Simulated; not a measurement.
# C on the P site in InP: how the atoms around it move

C on the P site in InP, a crystal with space group F4̄3m: charge state −1, in a supercell of 54 atoms. The atoms were relaxed with r²SCAN.

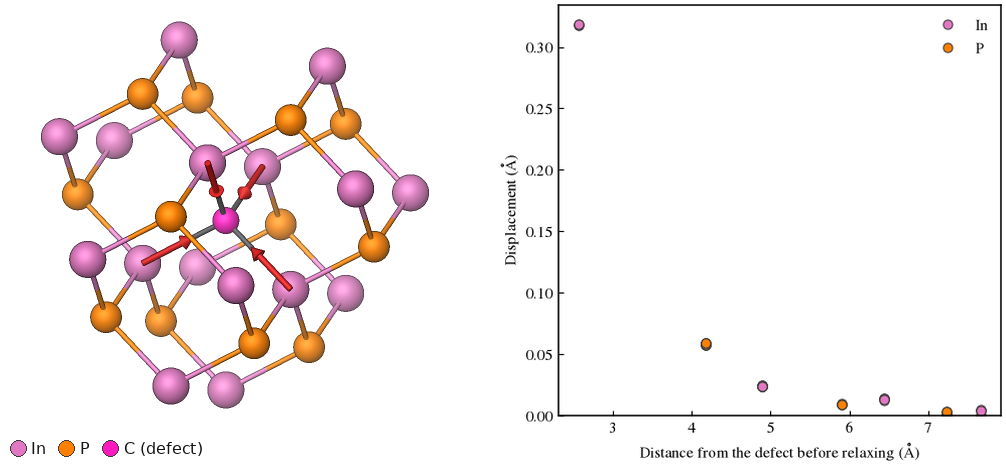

Left: the surroundings of the defect before relaxing, with arrows 5 times as long as the displacements. Right: how far each other atom moves.

The nearest neighbours of the C atom are four In. Their distance from it shrinks from 2.56 to 2.24 Å on average. The largest displacement of another atom is 0.32 Å; beyond 6.3 Å, half the shortest distance between a defect and its periodic image, no atom moves by more than 0.02 Å.

Cost of the run (relaxation of atoms, r2SCAN, In27P26C, 54 atoms, charge -1, k-mesh 2×2×2, cutoff 500 eV): 8.5 min of wall time on 4 threads of Arm Neoverse V2, shared host.
